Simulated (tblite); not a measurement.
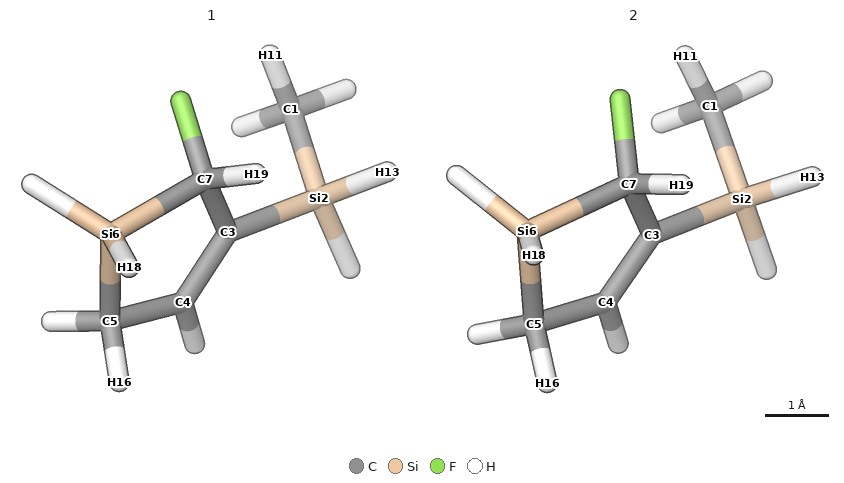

Two geometries of C5H11FSi2, drawn at one scale. One is the start of a relaxation, the other its converged end. A stick model, seen from a free direction.

Method: GFN2-xTB geometry optimisation, gas phase (tblite). 

Which one is relaxed?

Structure 2 is the relaxed one. After 94 geometry steps the energy has fallen by 4.84 kcal/mol. The largest move after the best rigid fit is that of an H atom, 0.34 Å. Largest moves by element: H 0.34 Å, F 0.29 Å, Si 0.11 Å, C 0.10 Å. Among the contacts that change: C–Si 1.848 → 1.897 Å, C–F 1.361 → 1.396 Å, H–Si 1.490 → 1.461 Å, C–C 1.354 → 1.329 Å. Bond angles that change, for instance: C–Si–H 114.6° → 110.5°, F–C–H 108.5° → 104.4°, Si–C–F 108.0° → 112.1°.

Timing: the GFN2-xTB geometry optimisation behind this (19 atoms in its input) needed 1.3 s on one thread of Arm Neoverse N1, with a peak memory of 0.18 GiB. The host was shared with other jobs.
